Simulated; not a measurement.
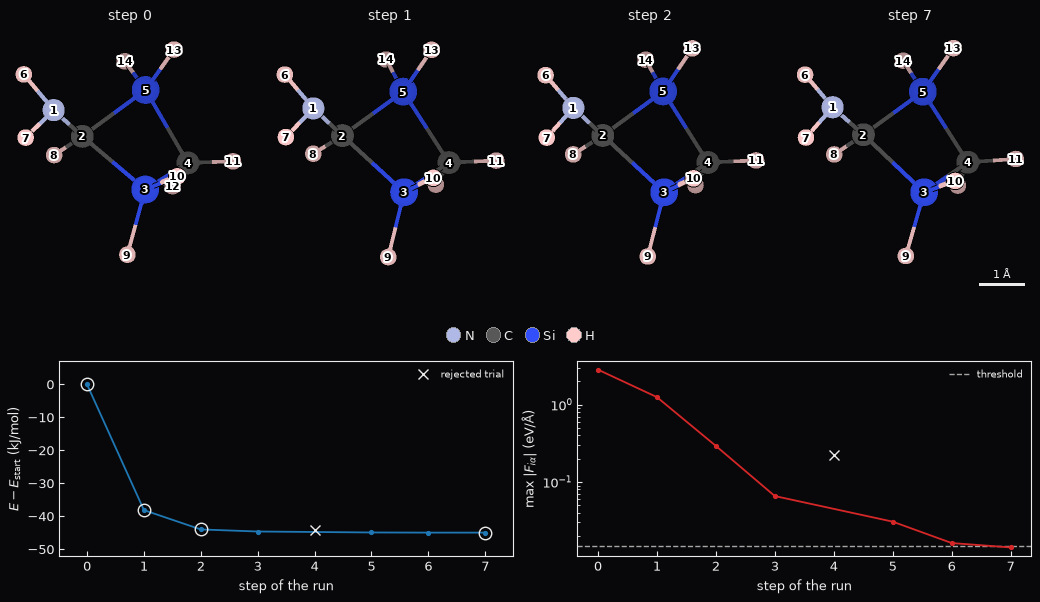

Frames of a relaxation of C2H9NSi2, marked on the history of the run. A ball-and-stick model, seen at a tilt.

The run was meant to prepare an end point of a later path (inversion) calculation, from a guessed geometry; whether the relaxed structure still is that end point isn't judged here.

Theory: RKS PBE-D4/def2-mTZVP. Settings: no spin polarisation; force threshold 0.015 eV/Å; at most 40 steps.

Question: Describe the path.

Answer: The atom that moves furthest after the best rigid fit is H12 (0.12 Å). By element the largest moves are H 0.12 Å, N 0.11 Å, C 0.10 Å, Si 0.09 Å. Among the contacts that change: C4–H11 1.025 → 1.096 Å, C2–H8 1.051 → 1.118 Å, N1–H6 1.086 → 1.025 Å, Si3–C4 1.867 → 1.909 Å. Bond angles that change, for instance: Si5–C2–H8 112.0° → 105.5°, C2–N1–H7 116.3° → 110.1°, C2–Si5–H14 110.8° → 116.7°. The energy falls by 44.9 kJ/mol in 6 accepted moves (7 points after the start). Largest force component: 2.8 eV/Å at the start, 0.014 eV/Å at the end. The line search rejected the trial step at point 4 of the run, counted from 0. Cost: 26 s on 2 threads of Intel(R) Xeon(R) Platinum 8259CL CPU @ 2.50GHz (Skylake/Cascade Lake), on a shared host, peak memory 0.2 GiB. From step 0 to 1: H10 moves most (0.10 Å), energy −38.1 kJ/mol. From step 1 to 2: H13 moves most (0.04 Å), energy −5.86 kJ/mol. From step 2 to 7: H10 moves most (0.07 Å), energy −0.96 kJ/mol.
